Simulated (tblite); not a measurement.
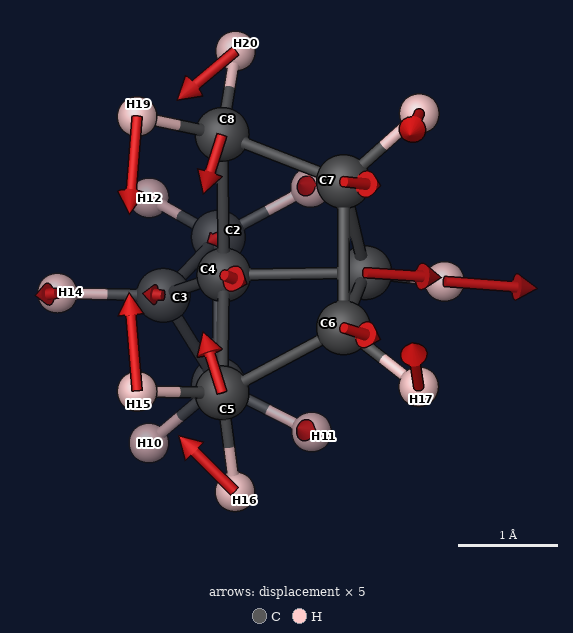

A relaxation of C$_{9}$H$_{12}$. The starting structure is drawn; red arrows show the displacements, 5 times their true length. The two geometries are superimposed by the best rigid fit.

Style: ball-and-stick. Shown from a free direction.

Computed with tblite, GFN2-xTB geometry optimisation, gas phase. 

Describe the change and its energy.

Answer. The energy falls by 1.063 eV in 32 geometry steps. The largest moves after the best rigid fit, 0.21 Å, are those of H atoms. Largest moves by element: H 0.21 Å, C 0.19 Å. Some distances before and after: C–C 1.460 → 1.561 Å, C–C 1.618 → 1.543 Å, C–C 1.468 → 1.499 Å, C–C 1.488 → 1.515 Å. Bond angles that change, for instance: C–C–H 119.0° → 128.5°, C–C–C 111.2° → 102.3°, C–C–H 119.6° → 128.5°. Cost: 0.23 s on 1 thread of Arm Neoverse V1 (shared host).
